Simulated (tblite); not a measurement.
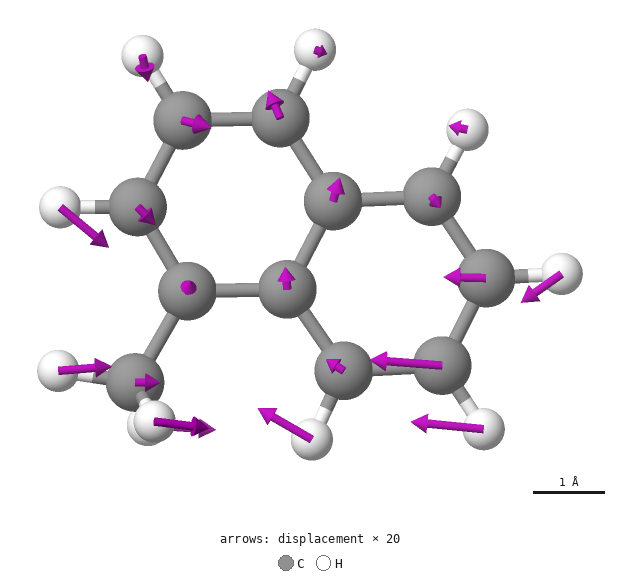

A relaxation of C11H10. The starting structure is drawn; purple arrows show the displacements, magnified 20 times. The two geometries are superimposed by the best rigid fit.

A ball-and-stick model, seen face on.

Computed with GFN2-xTB geometry optimisation, gas phase (tblite 0.8.0). 

Describe the change and its energy.

Answer. The largest moves after the best rigid fit, 0.053 Å, are those of C and H atoms. By element the largest moves are H 0.053 Å, C 0.052 Å. Near-neighbour distances that change, for instance: C–C 1.407 → 1.367 Å, C–H 1.103 → 1.081 Å, C–C 1.392 → 1.402 Å, C–H 1.083 → 1.090 Å. Bond angles that change, for instance: C–C–H 118.3° → 120.8°, C–C–H 120.7° → 118.5°. Over 24 geometry steps the energy falls by 2.79 kcal/mol. The run took 0.25 s on 2 threads of Intel(R) Xeon(R) 6975P-C, on a shared host.
